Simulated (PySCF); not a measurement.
```
atom    x (Å)    y (Å)    z (Å)
   O  -0.8357  -1.4652   1.6231
   C  -1.1555  -1.3197   0.4647
   C  -0.3836  -1.9755  -0.6585
   C   1.0106  -2.4563  -0.2729
   C   1.9313  -1.3617   0.2685
   C   2.1841  -0.1777  -0.6768
   C   2.1279   1.1883   0.0099
   C   0.7559   1.5705   0.5677
   C  -0.3173   1.7412  -0.5014
   C  -1.7280   2.0062   0.0154
   C  -2.3867   0.8773   0.8099
   C  -2.3804  -0.4898   0.1150
   H  -0.3600  -1.2882  -1.5199
   H  -1.0042  -2.8248  -1.0021
   H   0.9120  -3.2396   0.4951
   H   1.4676  -2.9364  -1.1552
   H   1.4977  -1.0025   1.2135
   H   2.8925  -1.8229   0.5476
   H   3.1660  -0.2914  -1.1642
   H   1.4581  -0.1896  -1.5069
   H   2.8648   1.2046   0.8318
   H   2.4547   1.9652  -0.7039
   H   0.8474   2.5142   1.1328
   H   0.4363   0.8177   1.3067
   H  -0.0233   2.5703  -1.1688
   H  -0.3415   0.8516  -1.1530
   H  -1.7237   2.9153   0.6420
   H  -2.3712   2.2433  -0.8502
   H  -3.4271   1.1715   1.0186
   H  -1.9087   0.7471   1.7947
   H  -3.2369  -1.0822   0.4800
   H  -2.5036  -0.3932  -0.9756
```

Geometry: PBE0-D3(BJ)/def2-SVP.

Level of theory: PBE0/pcSseg-1, SCF density, gas phase, non-relativistic (PySCF).

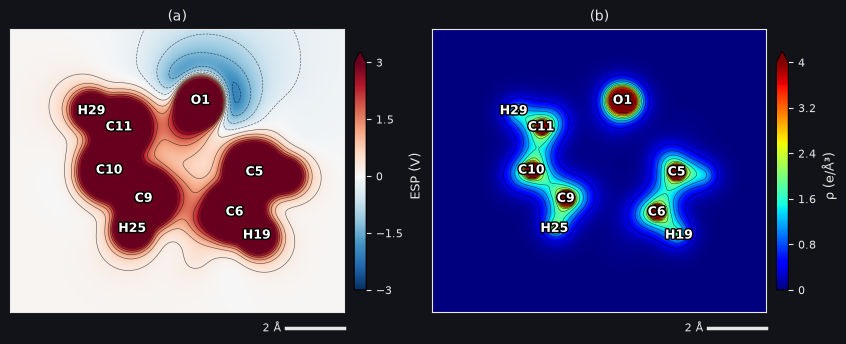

C$_{11}$H$_{20}$O (cycloundecanone). (a) molecular electrostatic potential; (b) total electron density on the plane of atoms C10, C9 and H25.

### What does the map show?

- The section cuts through O, C and H sites.
- C–C (1.54 Å): the density is about 1.6 e/Å³ at the midpoint.
- C–H (1.10 Å): ρ at the midpoint is about 1.9 e/Å³.
- Outside the dense part of the molecule the potential is most negative (−2.0 V) near O1.

The PBE0/pcSseg-1 NMR shielding run behind this (32 atoms in its input) took 3 min of wall time on one thread of Intel Xeon Platinum 8488C, with a peak memory of 1.8 GiB. The host was shared, so the time is rough.
